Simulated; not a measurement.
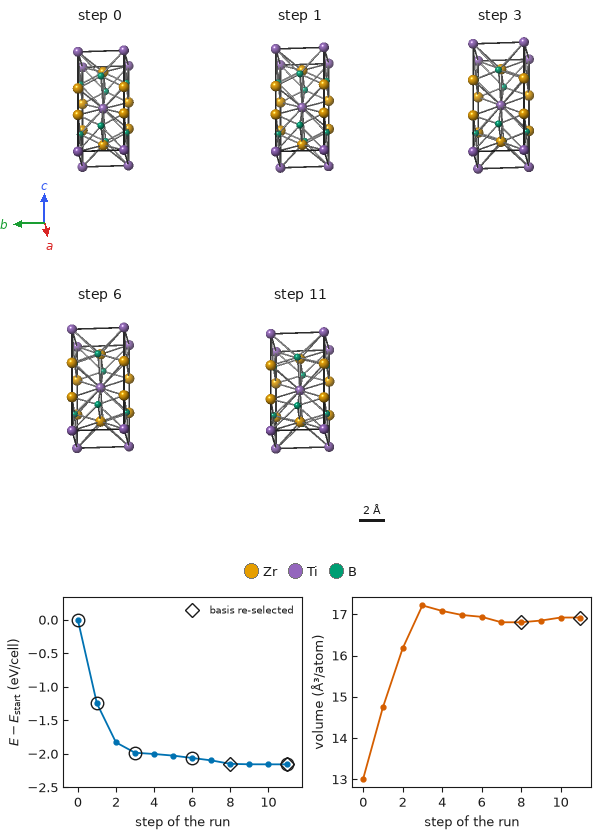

Frames of a relaxation of solid Zr$_{2}$TiB$_{2}$ (a generated structure, set up in I4/mmm) (coarse preliminary run), marked on the history of the run. A ball-and-stick model of the conventional cell (2 times the calculation's cell), seen from a free direction. Lengths and directions refer to the drawn axes.

Computed with an electronic-structure code, DFT PBE, scalar-relativistic, plane waves, PAW.

The input:
```yaml
crystal:
  lattice:
    - [-1.92255432, 1.92255432, 4.40120533]
    - [1.92255432, -1.92255432, 4.40120533]
    - [1.92255432, 1.92255432, -4.40120533]
  atoms:
    - { symbol: Zr, position: [0.36724654, 0.36724654, 0.0] }
    - { symbol: Zr, position: [0.63275346, 0.63275346, 0.0] }
    - { symbol: Ti, position: [0.0, 0.0, 0.0] }
    - { symbol: B, position: [0.25, 0.75, 0.5] }
    - { symbol: B, position: [0.75, 0.25, 0.5] }
basis:
  ecutwfc: 420
kpoints:
  mp_grid: { grid: [6, 6, 6] }
hamiltonian:
  xc: pbe
scf:
  occupations: { method: gaussian, width: 0.1 }
  lower_state_search: "off"
output:
  forces: true
  stress: true
  eigenvalues: true
relax:
  adjacent_minimum: "off"
  f_tol: 0.04
  max_steps: 70
  cell: { stress_tol: 0.4 }
```

Command:
```bash
dft run input.yaml --threads 1 --pin off --max-ram 2560MiB --backend cpu --events-out ev --progress --plain --runs-dir out
```

**What happens along the run?**

The largest moves relative to the cell, 0.36 Å, are those of Zr1 and Zr2. Zr1 goes along −c. B and Ti stay in place. Cell: a = b 3.845 → 4.446 Å (+15.6 %), c 8.802 → 8.562 Å (−2.7 %). Volume +30.0 %. Some distances before and after: Zr1–Zr2 2.337 → 2.984 Å, Zr1–Ti3 2.959 → 3.480 Å, Zr1–Ti3 (another image) 3.233 → 2.789 Å, Ti3–B4 2.922 → 3.086 Å. Among the angles between lasting bonds that change: Zr1–B4–Zr1 123.5° → 147.5°, Zr1–B4–Zr2 102.9° → 94.5°. The space group stays I4/mmm (No. 139). Over 9 accepted moves (11 points after the start) the energy falls by 2.156 eV per cell of the calculation. The largest force component goes from 1.3 to 0.036 eV/Å. Pressure: 32.28 GPa at the start and −0.15 GPa at the end. At 2 points the geometry stayed and the basis and grid were re-selected for the new cell (energy shift of 51.9 meV per cell of the calculation at most each time). Energy changes below include the shifts from bases selected anew. From step 0 to 1: Zr atoms move most (0.05 Å), volume +13.3 %, energy −1.246 eV per cell of the calculation. From step 1 to 3: Zr atoms move most (0.25 Å), volume +16.7 %, energy −0.736 eV per cell of the calculation. From step 3 to 6: Zr atoms move most (0.04 Å), volume −1.6 %, energy −78.3 meV per cell of the calculation. From step 6 to 11: Zr atoms move most (0.05 Å), energy −95.0 meV per cell of the calculation.

Cost: the PBE cell relaxation behind this (5 atoms in its input) took 39 s of wall time on one thread of Arm Neoverse V2, with a peak memory of 0.4 GiB. The host was shared with other jobs. The program was a development build.
